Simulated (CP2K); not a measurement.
# Core excitations of aziridine, part 2 of 2

Where do the core excitations of aziridine lie (C K and N K edges), and which settings decide that?

CP2K 2026.2; core excitations of aziridine by linear-response TDDFT with core-valence separation.

So far. Step 2 (Geometry): The optimisation converged. Bond lengths (Å): C1–C2 1.488, C1–N3 1.483, C2–N3 1.484, C–H 1.090, N–H 1.024. Step 4 (GW2X correction, C K edge): Against PBEh(45%) in aug-cc-pVDZ, the leading line moves by +6.19 eV, to 290.67 eV.

## (6) GW2X correction, N K edge

Level of this step: core excitations by linear-response TDDFT with core-valence separation, all-electron GAPW, PBEh(45%), GW2X correction of the core level (CP2K).

Changed: GW2X switched on. The orbitals of the earlier run with this functional and basis are copied in, so most of the SCF is skipped.

run.inp reads:

```
&GLOBAL
  PROJECT mol
  RUN_TYPE ENERGY
  PRINT_LEVEL LOW
  PREFERRED_DIAG_LIBRARY SCALAPACK
&END GLOBAL
&FORCE_EVAL
  &DFT
    BASIS_SET_FILE_NAME EMSL_BASIS_SETS
    POTENTIAL_FILE_NAME POTENTIAL
    AUTO_BASIS RI_XAS MEDIUM
    CHARGE 0
    &MGRID
      CUTOFF 300
      REL_CUTOFF 50
      NGRIDS 5
    &END MGRID
    &QS
      METHOD GAPW
    &END QS
    &POISSON
      PERIODIC NONE
      PSOLVER WAVELET
    &END POISSON
    &SCF
      SCF_GUESS RESTART
      EPS_SCF 1.0E-07
      MAX_SCF 60
    &END SCF
    &XC
      &XC_FUNCTIONAL
        &HYB_GGA_XC_PBEH
          _BETA 0.45
        &END HYB_GGA_XC_PBEH
      &END XC_FUNCTIONAL
      &HF
        FRACTION 0.45
        &MEMORY
          MAX_MEMORY 3000
        &END MEMORY
      &END HF
    &END XC
    &XAS_TDP
      &DONOR_STATES
        DEFINE_EXCITED BY_INDEX
        ATOM_LIST 3
        STATE_TYPES 1s
        N_SEARCH 3
        LOCALIZE
      &END DONOR_STATES
      TAMM_DANCOFF T
      N_EXCITED 30
      GRID N 150 200
      &KERNEL
        RI_REGION 3
        &XC_FUNCTIONAL
          &HYB_GGA_XC_PBEH
            _BETA 0.45
          &END HYB_GGA_XC_PBEH
        &END XC_FUNCTIONAL
        &EXACT_EXCHANGE
          FRACTION 0.45
        &END EXACT_EXCHANGE
      &END KERNEL
      &GW2X
      &END GW2X
    &END XAS_TDP
    &LOCALIZE
    &END LOCALIZE
  &END DFT
  &SUBSYS
    &CELL
      ABC 11 11 11
      PERIODIC NONE
    &END CELL
    &TOPOLOGY
      &CENTER_COORDINATES
      &END CENTER_COORDINATES
    &END TOPOLOGY
    &COORD
      C     0.785026   -0.080564    0.039309
      C    -0.659128   -0.435556   -0.006792
      N    -0.185210    0.834189   -0.610575
      H     1.211522    0.205591    1.002240
      H     1.480930   -0.562805   -0.647868
      H    -1.010268   -1.174773   -0.727437
      H    -1.226950   -0.393419    0.924288
      H    -0.395922    1.607337    0.026834
    &END COORD
    &KIND C
      BASIS_SET aug-cc-pVDZ
      POTENTIAL ALL
    &END KIND
    &KIND N
      BASIS_SET aug-cc-pVDZ
      POTENTIAL ALL
    &END KIND
    &KIND H
      BASIS_SET aug-cc-pVDZ
      POTENTIAL ALL
    &END KIND
  &END SUBSYS
&END FORCE_EVAL
```

Command:

```
$ OMP_NUM_THREADS=2 cp2k.psmp -i run.inp -o run.out
```

Numbers of over 12 decimals in the logs are rounded to 6 here.

What it wrote:

```text
 [... SCF ...]
 Total energy:                                              -133.795576
 [...]
  # Start of calculations for donor state of type 1s for atom   3 of kind N
    The following localized MO(s) have been associated with the donor state(s)
    based on the overlap with the components of a minimal STO basis:
                                             Spin   MO index     overlap(sum)
                                                1          1          0.99557
[...]
4                        0.000015
      Final GW2X shift for this donor MO (eV):   5.239484
    Calculations done:
    First singlet XAS excitation energy (eV):                403.280374
    Ionization potentials for XPS (GW2X):                    405.703577
  !===========================================================================!
  !     End of TDDFPT driven X-rays absorption spectroscopy calculations      !
  !===========================================================================!
 ENERGY| Total FORCE_EVAL ( QS ) energy [hartree]           -133.051869
```

Run time: 8.9 s. Hardware: 2 threads of Arm Neoverse V2, shared host; peak memory 1.1 GiB.

The closing ENERGY line (-133.052 Ha) differs from the SCF total energy (-133.796 Ha); it is printed after the GW2X step and isn't used here.

Against PBEh(45%) in aug-cc-pVDZ, the leading line moves by +5.24 eV, to 404.11 eV.

```
atom  GW2X shift (eV)  core ionisation energy (eV)  leading line (eV)  term value (eV)
  N3             5.24                       405.70             404.11             1.59
```

## (7) Another functional, N K edge

Changed: functional from PBEh(45%) to BHandHLYP.

run.inp reads:

```
&GLOBAL
  PROJECT mol
  RUN_TYPE ENERGY
  PRINT_LEVEL LOW
  PREFERRED_DIAG_LIBRARY SCALAPACK
&END GLOBAL
&FORCE_EVAL
  &DFT
    BASIS_SET_FILE_NAME EMSL_BASIS_SETS
    POTENTIAL_FILE_NAME POTENTIAL
    AUTO_BASIS RI_XAS MEDIUM
    CHARGE 0
    &MGRID
      CUTOFF 300
      REL_CUTOFF 50
      NGRIDS 5
    &END MGRID
    &QS
      METHOD GAPW
    &END QS
    &POISSON
      PERIODIC NONE
      PSOLVER WAVELET
    &END POISSON
    &SCF
      SCF_GUESS ATOMIC
      EPS_SCF 1.0E-07
      MAX_SCF 60
    &END SCF
    &XC
      &XC_FUNCTIONAL
        &HYB_GGA_XC_BHANDHLYP
        &END HYB_GGA_XC_BHANDHLYP
      &END XC_FUNCTIONAL
      &HF
        FRACTION 0.5
        &MEMORY
          MAX_MEMORY 3000
        &END MEMORY
      &END HF
    &END XC
    &XAS_TDP
      &DONOR_STATES
        DEFINE_EXCITED BY_INDEX
        ATOM_LIST 3
        STATE_TYPES 1s
        N_SEARCH 3
        LOCALIZE
      &END DONOR_STATES
      TAMM_DANCOFF T
      N_EXCITED 30
      GRID N 150 200
      &KERNEL
        RI_REGION 3
        &XC_FUNCTIONAL
          &HYB_GGA_XC_BHANDHLYP
          &END HYB_GGA_XC_BHANDHLYP
        &END XC_FUNCTIONAL
        &EXACT_EXCHANGE
          FRACTION 0.5
        &END EXACT_EXCHANGE
      &END KERNEL
    &END XAS_TDP
    &LOCALIZE
    &END LOCALIZE
  &END DFT
  &SUBSYS
    &CELL
      ABC 11 11 11
      PERIODIC NONE
    &END CELL
    &TOPOLOGY
      &CENTER_COORDINATES
      &END CENTER_COORDINATES
    &END TOPOLOGY
    &COORD
      C     0.785026   -0.080564    0.039309
      C    -0.659128   -0.435556   -0.006792
      N    -0.185210    0.834189   -0.610575
      H     1.211522    0.205591    1.002240
      H     1.480930   -0.562805   -0.647868
      H    -1.010268   -1.174773   -0.727437
      H    -1.226950   -0.393419    0.924288
      H    -0.395922    1.607337    0.026834
    &END COORD
    &KIND C
      BASIS_SET aug-cc-pVDZ
      POTENTIAL ALL
    &END KIND
    &KIND N
      BASIS_SET aug-cc-pVDZ
      POTENTIAL ALL
    &END KIND
    &KIND H
      BASIS_SET aug-cc-pVDZ
      POTENTIAL ALL
    &END KIND
  &END SUBSYS
&END FORCE_EVAL
```

What it wrote:

```text
 [... SCF ...]
 Total energy:                                              -133.850387
 [...]
  # Start of calculations for donor state of type 1s for atom   3 of kind N
    The following localized MO(s) have been associated with the donor state(s)
    based on the overlap with the components of a minimal STO basis:
                                             Spin   MO index     overlap(sum)
                                                1          1          0.99555
    The next best overlap for spin 1 is 0.00000 for MO with index    1
    Mulliken population analysis retricted to the associated MO(s) yields:
                                                  Spin  MO index     charge
                                                     1         1      0.996
    Calculations done:
    First singlet XAS excitation energy (eV):                400.208742
  !===========================================================================!
  !     End of TDDFPT driven X-rays absorption spectroscopy calculations      !
  !===========================================================================!
 ENERGY| Total FORCE_EVAL ( QS ) energy [hartree]           -133.850387
```

Wall time 22 s (2 threads); peak memory 1.2 GiB; 38 s of CPU time.

Against PBEh(45%) in aug-cc-pVDZ, the leading line moves by +2.20 eV, to 401.07 eV; the strength of N3's goes from 0.0466 to 0.0493. The next line of N3 over the strength cut lies 0.17 eV higher, against 0.12.

## (8) Another basis, C K edge

Changed: basis from aug-cc-pVDZ to 6-311G**.

run.inp reads:

```
&GLOBAL
  PROJECT mol
  RUN_TYPE ENERGY
  PRINT_LEVEL LOW
  PREFERRED_DIAG_LIBRARY SCALAPACK
&END GLOBAL
&FORCE_EVAL
  &DFT
    BASIS_SET_FILE_NAME EMSL_BASIS_SETS
    POTENTIAL_FILE_NAME POTENTIAL
    AUTO_BASIS RI_XAS MEDIUM
    CHARGE 0
    &MGRID
      CUTOFF 300
      REL_CUTOFF 50
      NGRIDS 5
    &END MGRID
    &QS
      METHOD GAPW
    &END QS
    &POISSON
      PERIODIC NONE
      PSOLVER WAVELET
    &END POISSON
    &SCF
      SCF_GUESS ATOMIC
      EPS_SCF 1.0E-07
      MAX_SCF 60
    &END SCF
    &XC
      &XC_FUNCTIONAL
        &HYB_GGA_XC_PBEH
          _BETA 0.45
        &END HYB_GGA_XC_PBEH
      &END XC_FUNCTIONAL
      &HF
        FRACTION 0.45
        &MEMORY
          MAX_MEMORY 3000
        &END MEMORY
      &END HF
    &END XC
    &XAS_TDP
      &DONOR_STATES
        DEFINE_EXCITED BY_INDEX
        ATOM_LIST 1
        STATE_TYPES 1s
        N_SEARCH 3
        LOCALIZE
      &END DONOR_STATES
      TAMM_DANCOFF T
      N_EXCITED 30
      GRID C 150 200
      &KERNEL
        RI_REGION 3
        &XC_FUNCTIONAL
          &HYB_GGA_XC_PBEH
            _BETA 0.45
          &END HYB_GGA_XC_PBEH
        &END XC_FUNCTIONAL
        &EXACT_EXCHANGE
          FRACTION 0.45
        &END EXACT_EXCHANGE
      &END KERNEL
    &END XAS_TDP
    &LOCALIZE
    &END LOCALIZE
  &END DFT
  &SUBSYS
    &CELL
      ABC 11 11 11
      PERIODIC NONE
    &END CELL
    &TOPOLOGY
      &CENTER_COORDINATES
      &END CENTER_COORDINATES
    &END TOPOLOGY
    &COORD
      C     0.785026   -0.080564    0.039309
      C    -0.659128   -0.435556   -0.006792
      N    -0.185210    0.834189   -0.610575
      H     1.211522    0.205591    1.002240
      H     1.480930   -0.562805   -0.647868
      H    -1.010268   -1.174773   -0.727437
      H    -1.226950   -0.393419    0.924288
      H    -0.395922    1.607337    0.026834
    &END COORD
    &KIND C
      BASIS_SET 6-311G**
      POTENTIAL ALL
    &END KIND
    &KIND N
      BASIS_SET 6-311G**
      POTENTIAL ALL
    &END KIND
    &KIND H
      BASIS_SET 6-311G**
      POTENTIAL ALL
    &END KIND
  &END SUBSYS
&END FORCE_EVAL
```

What it wrote:

```text
 [... SCF ...]
 Total energy:                                              -133.808797
 [...]
  # Start of calculations for donor state of type 1s for atom   1 of kind C
    The following localized MO(s) have been associated with the donor state(s)
    based on the overlap with the components of a minimal STO basis:
                                             Spin   MO index     overlap(sum)
                                                1          2          0.99969
    The next best overlap for spin 1 is 0.00000 for MO with index    1
    Mulliken population analysis retricted to the associated MO(s) yields:
                                                  Spin  MO index     charge
                                                     1         2      1.000
    Calculations done:
    First singlet XAS excitation energy (eV):                284.736950
  !===========================================================================!
  !     End of TDDFPT driven X-rays absorption spectroscopy calculations      !
  !===========================================================================!
 ENERGY| Total FORCE_EVAL ( QS ) energy [hartree]           -133.808797
```

The job ended after 14 s (2 threads; peak memory 1 GiB).

Against PBEh(45%) in aug-cc-pVDZ, the leading line moves by +0.26 eV, to 284.74 eV; the strength of C1's goes from 0.0107 to 0.0282, so the two may not be the same state. The next line of C1 over the strength cut lies 0.23 eV higher, against 0.44.

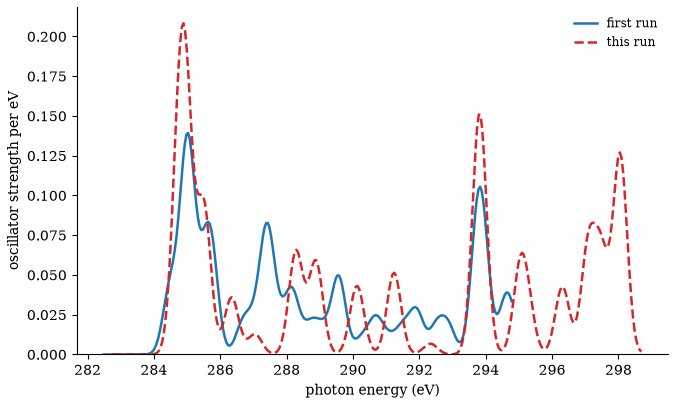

This run beside the first.

## (9) GW2X on another functional, N K edge

Changed: functional from PBEh(45%) to BHandHLYP and GW2X switched on. The orbitals of the earlier run with this functional and basis are copied in, so most of the SCF is skipped.

run.inp reads:

```
&GLOBAL
  PROJECT mol
  RUN_TYPE ENERGY
  PRINT_LEVEL LOW
  PREFERRED_DIAG_LIBRARY SCALAPACK
&END GLOBAL
&FORCE_EVAL
  &DFT
    BASIS_SET_FILE_NAME EMSL_BASIS_SETS
    POTENTIAL_FILE_NAME POTENTIAL
    AUTO_BASIS RI_XAS MEDIUM
    CHARGE 0
    &MGRID
      CUTOFF 300
      REL_CUTOFF 50
      NGRIDS 5
    &END MGRID
    &QS
      METHOD GAPW
    &END QS
    &POISSON
      PERIODIC NONE
      PSOLVER WAVELET
    &END POISSON
    &SCF
      SCF_GUESS RESTART
      EPS_SCF 1.0E-07
      MAX_SCF 60
    &END SCF
    &XC
      &XC_FUNCTIONAL
        &HYB_GGA_XC_BHANDHLYP
        &END HYB_GGA_XC_BHANDHLYP
      &END XC_FUNCTIONAL
      &HF
        FRACTION 0.5
        &MEMORY
          MAX_MEMORY 3000
        &END MEMORY
      &END HF
    &END XC
    &XAS_TDP
      &DONOR_STATES
        DEFINE_EXCITED BY_INDEX
        ATOM_LIST 3
        STATE_TYPES 1s
        N_SEARCH 3
        LOCALIZE
      &END DONOR_STATES
      TAMM_DANCOFF T
      N_EXCITED 30
      GRID N 150 200
      &KERNEL
        RI_REGION 3
        &XC_FUNCTIONAL
          &HYB_GGA_XC_BHANDHLYP
          &END HYB_GGA_XC_BHANDHLYP
        &END XC_FUNCTIONAL
        &EXACT_EXCHANGE
          FRACTION 0.5
        &END EXACT_EXCHANGE
      &END KERNEL
      &GW2X
      &END GW2X
    &END XAS_TDP
    &LOCALIZE
    &END LOCALIZE
  &END DFT
  &SUBSYS
    &CELL
      ABC 11 11 11
      PERIODIC NONE
    &END CELL
    &TOPOLOGY
      &CENTER_COORDINATES
      &END CENTER_COORDINATES
    &END TOPOLOGY
    &COORD
      C     0.785026   -0.080564    0.039309
      C    -0.659128   -0.435556   -0.006792
      N    -0.185210    0.834189   -0.610575
      H     1.211522    0.205591    1.002240
      H     1.480930   -0.562805   -0.647868
      H    -1.010268   -1.174773   -0.727437
      H    -1.226950   -0.393419    0.924288
      H    -0.395922    1.607337    0.026834
    &END COORD
    &KIND C
      BASIS_SET aug-cc-pVDZ
      POTENTIAL ALL
    &END KIND
    &KIND N
      BASIS_SET aug-cc-pVDZ
      POTENTIAL ALL
    &END KIND
    &KIND H
      BASIS_SET aug-cc-pVDZ
      POTENTIAL ALL
    &END KIND
  &END SUBSYS
&END FORCE_EVAL
```

What it wrote:

```text
 [... SCF ...]
 Total energy:                                              -133.850387
 [...]
  # Start of calculations for donor state of type 1s for atom   3 of kind N
    The following localized MO(s) have been associated with the donor state(s)
    based on the overlap with the components of a minimal STO basis:
                                             Spin   MO index     overlap(sum)
                                                1          1          0.99555
[...]
4                        0.000016
      Final GW2X shift for this donor MO (eV):   2.327031
    Calculations done:
    First singlet XAS excitation energy (eV):                402.535807
    Ionization potentials for XPS (GW2X):                    405.426899
  !===========================================================================!
  !     End of TDDFPT driven X-rays absorption spectroscopy calculations      !
  !===========================================================================!
 ENERGY| Total FORCE_EVAL ( QS ) energy [hartree]           -133.051304
```

Wall time 8.9 s (2 threads); peak memory 1.1 GiB.

The closing ENERGY line (-133.051 Ha) differs from the SCF total energy (-133.850 Ha); it is printed after the GW2X step and isn't used here.

Against PBEh(45%) in aug-cc-pVDZ, the leading line moves by +4.53 eV, to 403.40 eV. The next line of N3 over the strength cut lies 0.17 eV higher, against 0.12.

```
atom  GW2X shift (eV)  core ionisation energy (eV)  leading line (eV)  term value (eV)
  N3             2.33                       405.43             403.40             2.03
```

## (10) The C K edge level by level

```
           level  exact exchange (%)  C1 (eV)
       PBEh(45%)                  45   284.48
PBEh(45%) + GW2X                  45   290.67
```

Leading lines.

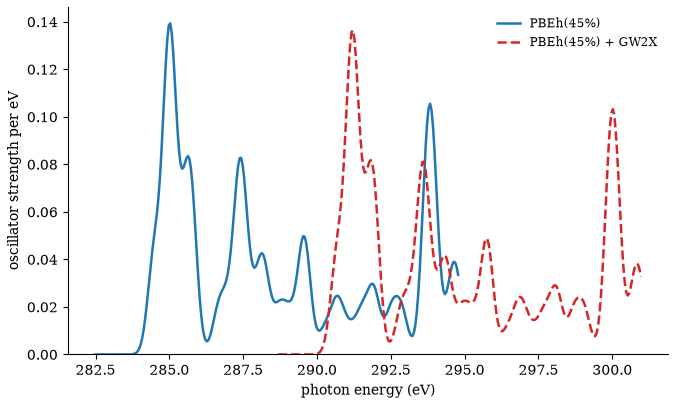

The spectrum at each level.

## (11) The N K edge level by level

```
           level  exact exchange (%)  N3 (eV)
       PBEh(45%)                  45  398.87*
       BHandHLYP                  50  401.07*
PBEh(45%) + GW2X                  45  404.11*
BHandHLYP + GW2X                  50  403.40*
```

Leading lines; a star marks one with a weaker line over the strength cut below it.

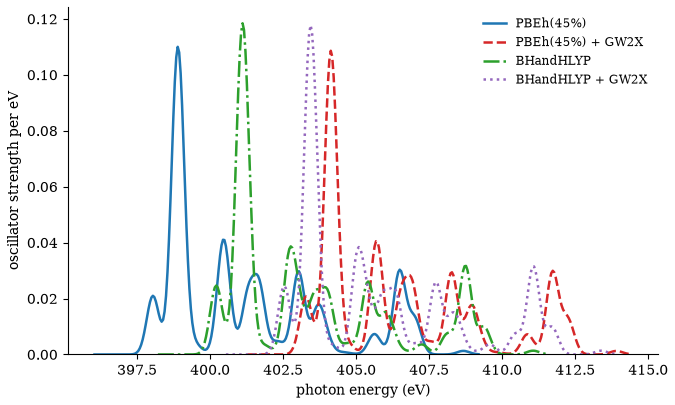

The spectrum at each level.

## (12) Outcome

```json
{
 "C 1s ionisation energy, PBEh(45%) + GW2X": "C1 292.80 eV",
 "N 1s ionisation energy, PBEh(45%) + GW2X": "N3 405.70 eV",
 "C K edge, leading lines, PBEh(45%) + GW2X": "C1 290.67 eV",
 "N K edge, leading lines, PBEh(45%) + GW2X": "N3 404.11 eV"
}
```

**Reading.** With GW2X the ionisation energy of N3 follows the functional less (405.70 and 405.43 eV) than the term value does (1.59 and 2.03 eV). Lines are vertical, at one geometry, with no vibrational structure. GW2X ionisation energies and lines can be off by 1 to 2 eV either way, and a good line position may hide errors that cancel. These values hold no scalar relativity, about 0.1 eV for C 1s. Rydberg lines, and the discretised continuum above threshold, depend on the basis and the box.

[Banner, clock and machine lines of the logs are left out without a mark of their own.]

[Logs are printed without paths, hosts, clocks, repeated set-up lines and the standing remarks that a program may print on its own settings, such as how far it seeks lower states.]

[Hosts, paths, dates, database ids (printed as entryN), source tags and the programs' standing remarks are cut or masked in the printed files.]
